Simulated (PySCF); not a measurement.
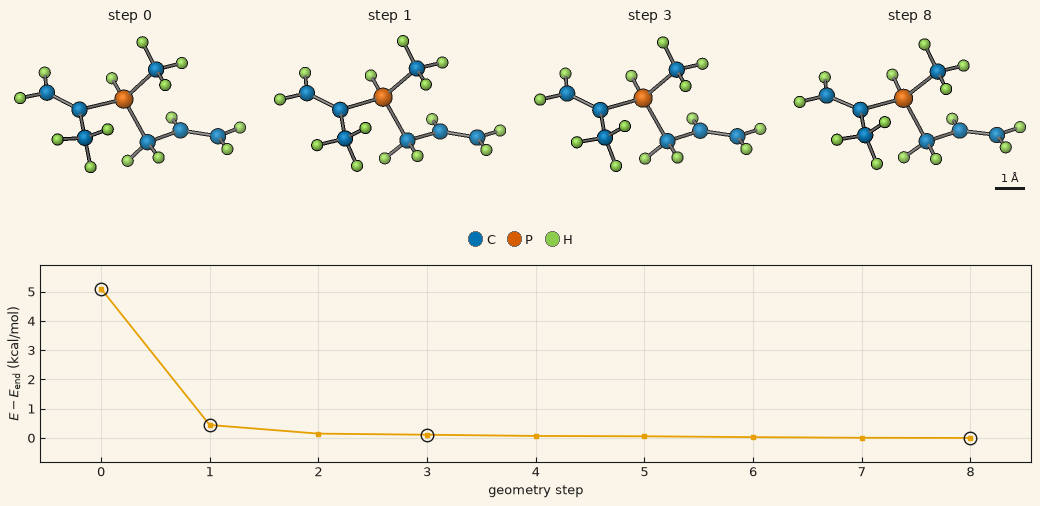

Frames of a relaxation of C$_{7}$H$_{14}$P (charge +1), marked on the history of the run. Style: ball-and-stick. Shown at a tilt.

The start comes from GFN2-xTB. Its atoms were then displaced at random by about 0.01 Å.

Method: PySCF 2.14.0, density-fitted response routines, PBE0-D3(BJ)/def2-SVP geometry optimisation, gas phase. 

### What happens along the run?

The energy falls by 5.10 kcal/mol in 8 geometry steps. The atom that moves furthest after the best rigid fit is an H atom (0.34 Å). Largest moves by element: H 0.34 Å, C 0.14 Å, P 0.05 Å. Some distances before and after: C–P 1.845 → 1.797 Å, H–P 1.366 → 1.410 Å, C–H 1.055 → 1.093 Å, C–P 1.790 → 1.821 Å. Among the angles between lasting bonds that change: P–C–H 110.9° → 106.3°, C–C–P 108.2° → 111.3°, P–C–C 114.2° → 116.8°. From step 0 to 1: an H atom moves most (0.24 Å), energy −4.66 kcal/mol. From step 1 to 3: an H atom moves most (0.11 Å), energy −0.33 kcal/mol. From step 3 to 8: an H atom moves most (0.17 Å), energy −0.11 kcal/mol.

```tsv
step	E − E(0), kcal/mol
0	0.00
1	-4.66
2	-4.96
3	-4.99
4	-5.04
5	-5.05
6	-5.08
7	-5.10
8	-5.10
```

Timing: the PBE0-D3(BJ)/def2-SVP geometry optimisation behind this (22 atoms in its input) took 76 s (wall time) on one thread of AMD EPYC 9R45, with a peak memory of 0.76 GiB. The host was shared, so the time is rough.
